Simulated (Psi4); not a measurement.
**BGeNH6 (SMILES B[NH][GeH3]): a chain of runs**

Aim: a series of 15 runs (B3LYP-D3(BJ)/def2-SVP, UB3LYP-D3(BJ)/def2-SVP) of BGeH6N and its partners. 

Program for the calculation: Psi4 1.11.

### Step 1. The system as given

BGeNH6 has 9 atoms, charge 0, and is taken as a singlet. SMILES: `B[NH][GeH3]`. Geometry: relaxed at PBE0-D4/def2-TZVP.

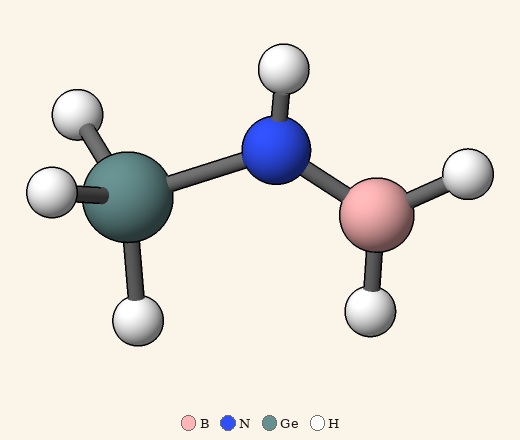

Viewed from a chosen angle; boron pink, nitrogen blue, germanium teal, hydrogen white.

### Step 2. A single-point energy at B3LYP-D3(BJ)/def2-SVP (density fitting) (run 1)

bgeh6n.in

```
memory 1600 mb

molecule {
  0 1
  B     -0.874000     0.629500    -1.162900
  N     -0.023300     0.687100    -0.062700
  Ge     0.665200    -0.761400     0.866600
  H     -1.217900    -0.440700    -1.581000
  H     -1.249100     1.647000    -1.674800
  H      0.253900     1.598400     0.272500
  H      2.201600    -0.714800     0.804900
  H      0.114900    -2.015200     0.184600
  H      0.217300    -0.676000     2.335700
  symmetry c1
}


E, wfn = energy("b3lyp-d3bj/def2-SVP", return_wfn=True)
print_variables()
```

The run is started by

```
$ psi4 -n 1 bgeh6n.in bgeh6n.out
```

bgeh6n.out, cut to the lines that bear on the results:

```text
[...]
  Running in c1 symmetry.
[...]
  Nuclear repulsion =  177.534512165479441
[...]
  Multiplicity = 1
[...]
  Nalpha       = 25
  Nbeta        = 25
[...]
    Number of basis functions: 90
[...]
   @DF-RKS iter   1: -2158.47938395320034   -2.10273e+00   2.71970e-02 ADIIS/DIIS
[...]
   @DF-RKS iter   9: -2159.98025464175544   -5.82304e-09   1.60215e-07 DIIS
[...]
    Orbital Energies [Eh]
    ---------------------
    Doubly Occupied:
       1A   -398.716826     2A    -49.782345     3A    -44.316682
       4A    -44.316277     5A    -44.316229     6A    -14.325073
       7A     -6.744439     8A     -6.232395     9A     -4.407181
      10A     -4.405357    11A     -4.405171    12A     -1.231649
      13A     -1.229079    14A     -1.228591    15A     -1.226363
      16A     -1.226020    17A     -0.844975    18A     -0.571256
      19A     -0.521026    20A     -0.430259    21A     -0.378459
      22A     -0.367662    23A     -0.352125    24A     -0.307276
      25A     -0.294116
[...]
  @DF-RKS Final Energy: -2159.98025464175544
   => Energetics <=
    Nuclear Repulsion Energy =            177.5345121654794411
    One-Electron Energy =               -3358.2741574601359389
    Two-Electron Energy =                1095.0842833876458826
    DFT Exchange-Correlation Energy =     -74.3151523093818298
    Empirical Dispersion Energy =          -0.0097404253628847
    VV10 Nonlocal Energy =                  0.0000000000000000
    Total Energy =                      -2159.9802546417554368
[...]
 Multipole Moments:
 ------------------------------------------------------------------------------------
     Multipole            Electronic (a.u.)      Nuclear  (a.u.)        Total (a.u.)
 ------------------------------------------------------------------------------------
 L = 1.  Multiply by 2.5417464519 to convert [e a0] to [Debye]
 Dipole X            :          3.7775740           -3.3287215            0.4488525
 Dipole Y            :         -4.1071516            4.1632646            0.0561130
 Dipole Z            :          5.0002679           -4.4201616            0.5801063
 Magnitude           :                                                    0.7356225
[...]
```

Wall time 6.3 s (1 thread of Intel Xeon 6975P-C (Granite Rapids), shared host); peak memory 0.68 GiB.

### Step 3. The distorted shape: a single-point energy at B3LYP-D3(BJ)/def2-SVP (density fitting) (run 2)

job.py

```python
import psi4

psi4.set_memory('1600 MB')
psi4.set_num_threads(1)
psi4.core.set_output_file('run.log', False)

molecule = psi4.geometry("""
B     -0.925595     0.468939    -1.225627
N     -0.074895     0.526539    -0.125427
Ge     0.613605    -0.921961     0.803873
H     -1.217900    -0.440700    -1.581000
H     -1.300695     1.486439    -1.737527
H      0.202305     1.437839     0.209773
H      2.150005    -0.875361     0.742173
H      0.063305    -2.175761     0.121873
H      0.165705    -0.836561     2.272973
symmetry c1
""")

psi4.set_options({
    'reference': 'rks',
})

E, wfn = psi4.energy("b3lyp-d3bj2b/def2-SVP", return_wfn=True)
print(f'total energy {E:.8f} hartree = {E * 27.211386:.5f} eV')
for k, v in sorted(psi4.core.scalar_variables().items()):
    print(f'{k:45s} {v:18.10f}')
```

The run is started by

```
$ python job.py
```

run.log, cut to the lines that bear on the results:

```text
[...]
  Running in c1 symmetry.
[...]
  Nuclear repulsion =  178.179840618309242
[...]
  Multiplicity = 1
[...]
  Nalpha       = 25
  Nbeta        = 25
[...]
    Number of basis functions: 90
[...]
   @DF-RKS iter   1: -2158.45745128727458   -2.07088e+00   2.71791e-02 DIIS/ADIIS
[...]
   @DF-RKS iter   9: -2159.95926742202300   -5.53246e-09   1.61327e-07 DIIS
[...]
    Orbital Energies [Eh]
    ---------------------
    Doubly Occupied:
       1A   -398.716012     2A    -49.781528     3A    -44.315853
       4A    -44.315471     5A    -44.315416     6A    -14.322410
       7A     -6.727613     8A     -6.231574     9A     -4.406299
      10A     -4.404588    11A     -4.404366    12A     -1.230760
      13A     -1.228286    14A     -1.227757    15A     -1.225575
      16A     -1.225229    17A     -0.841979    18A     -0.569969
      19A     -0.526921    20A     -0.429300    21A     -0.391218
      22A     -0.366608    23A     -0.351711    24A     -0.312533
      25A     -0.291787
[...]
  @DF-RKS Final Energy: -2159.95926742202300
   => Energetics <=
    Nuclear Repulsion Energy =            178.1798406183092425
    One-Electron Energy =               -3359.5227701129215347
    Two-Electron Energy =                1095.7540687286573302
    DFT Exchange-Correlation Energy =     -74.3606305204943538
    Empirical Dispersion Energy =          -0.0097761355731365
    VV10 Nonlocal Energy =                  0.0000000000000000
    Total Energy =                      -2159.9592674220225490
[...]
 Multipole Moments:
 ------------------------------------------------------------------------------------
     Multipole            Electronic (a.u.)      Nuclear  (a.u.)        Total (a.u.)
 ------------------------------------------------------------------------------------
 L = 1.  Multiply by 2.5417464519 to convert [e a0] to [Debye]
 Dipole X            :          3.6950511           -3.2780219            0.4170293
 Dipole Y            :         -4.3328994            4.3210393           -0.0118601
 Dipole Z            :          4.8991603           -4.3585231            0.5406371
 Magnitude           :                                                    0.6828928
[...]
```

Standard output:

```text
total energy -2159.95926742 hartree = -58775.48537 eV
B3LYP-D3(BJ) DISPERSION CORRECTION ENERGY          -0.0097761356
CURRENT ENERGY                                  -2159.9592674220
CURRENT REFERENCE ENERGY                        -2159.9592674220
DD SOLVATION ENERGY                                 0.0000000000
DFT FUNCTIONAL TOTAL ENERGY                     -2159.9494912864
DFT TOTAL ENERGY                                -2159.9592674220
DFT VV10 ENERGY                                     0.0000000000
DFT XC ENERGY                                     -74.3606305205
DISPERSION CORRECTION ENERGY                       -0.0097761356
GRID ELECTRONS ALPHA                               24.9999960517
GRID ELECTRONS BETA                                24.9999960517
GRID ELECTRONS TOTAL                               49.9999921034
NUCLEAR REPULSION ENERGY                          178.1798406183
ONE-ELECTRON ENERGY                             -3359.5227701129
PCM POLARIZATION ENERGY                             0.0000000000
PE ENERGY                                           0.0000000000
SCF ITERATION ENERGY                            -2159.9592674220
SCF ITERATIONS                                      9.0000000000
SCF TOTAL ENERGY                                -2159.9592674220
TWO-ELECTRON ENERGY                              1095.7540687287
XC GRID RADIAL POINTS                              75.0000000000
XC GRID SPHERICAL POINTS                          302.0000000000
XC GRID TOTAL POINTS                           194310.0000000000
```

Wall time 6.3 s (1 thread of Intel Xeon 6975P-C (Granite Rapids), shared host); peak memory 0.68 GiB.

Runs 3 to 9 aren't shown in full; the table further down has their settings and results.

### Step 4. The distorted shape: a single-point energy at B3LYP-D3(BJ)/def2-SVP (density fitting) (run 10)

calc.inp

```
memory 1600 MB

molecule mol {
  0 1
  B     -0.461330     1.913708    -0.661192
  N      0.389370     1.971308     0.439008
  Ge     1.077870     0.522808     1.368308
  H     -1.217900    -0.440700    -1.581000
  H     -0.836430     2.931208    -1.173092
  H      0.666570     2.882608     0.774208
  H      2.614270     0.569408     1.306608
  H      0.527570    -0.730992     0.686308
  H      0.629970     0.608208     2.837408
  symmetry c1
}

set reference rks

E, wfn = energy('b3lyp-d3bj2b/def2-SVP', return_wfn=True)
```

The run is started by

```
$ psi4 -i calc.inp -o calc.out -n 1
```

calc.out, cut to the lines that bear on the results:

```text
[...]
  Running in c1 symmetry.
[...]
  Nuclear repulsion =  174.458839427511577
[...]
  Multiplicity = 1
[...]
  Nalpha       = 25
  Nbeta        = 25
[...]
    Number of basis functions: 90
[...]
   @DF-RKS iter   1: -2158.26294386619475   -2.04764e+00   2.73662e-02 DIIS/ADIIS
[...]
   @DF-RKS iter  10: -2159.82495165925047   -2.95827e-08   2.23978e-07 DIIS
[...]
    Orbital Energies [Eh]
    ---------------------
    Doubly Occupied:
       1A   -398.728057     2A    -49.793713     3A    -44.328202
       4A    -44.327536     5A    -44.327501     6A    -14.357878
       7A     -6.831185     8A     -6.243788     9A     -4.419228
      10A     -4.416371    11A     -4.416209    12A     -1.243783
      13A     -1.240253    14A     -1.240234    15A     -1.237313
      16A     -1.237112    17A     -0.877634    18A     -0.587340
      19A     -0.543120    20A     -0.457570    21A     -0.384166
      22A     -0.382810    23A     -0.357578    24A     -0.319567
      25A     -0.217540
[...]
  @DF-RKS Final Energy: -2159.82495165925047
   => Energetics <=
    Nuclear Repulsion Energy =            174.4588394275115775
    One-Electron Energy =               -3351.2356314954431582
    Two-Electron Energy =                1091.1290154708970022
    DFT Exchange-Correlation Energy =     -74.1667601291516831
    Empirical Dispersion Energy =          -0.0104149330645661
    VV10 Nonlocal Energy =                  0.0000000000000000
    Total Energy =                      -2159.8249516592509281
[...]
 Multipole Moments:
 ------------------------------------------------------------------------------------
     Multipole            Electronic (a.u.)      Nuclear  (a.u.)        Total (a.u.)
 ------------------------------------------------------------------------------------
 L = 1.  Multiply by 2.5417464519 to convert [e a0] to [Debye]
 Dipole X            :          4.5899167           -3.7342303            0.8556864
 Dipole Y            :         -1.9891451            2.9013419            0.9121968
 Dipole Z            :          5.9982901           -4.9131633            1.0851268
 Magnitude           :                                                    1.6558388
[...]
```

Run time: 6.6 s. Hardware: 1 thread of Intel Xeon 6975P-C (Granite Rapids), shared host; peak memory 0.66 GiB.

Runs 11 to 14 aren't shown in full; the table further down has their settings and results.

(Continued in part 2 of 2.)
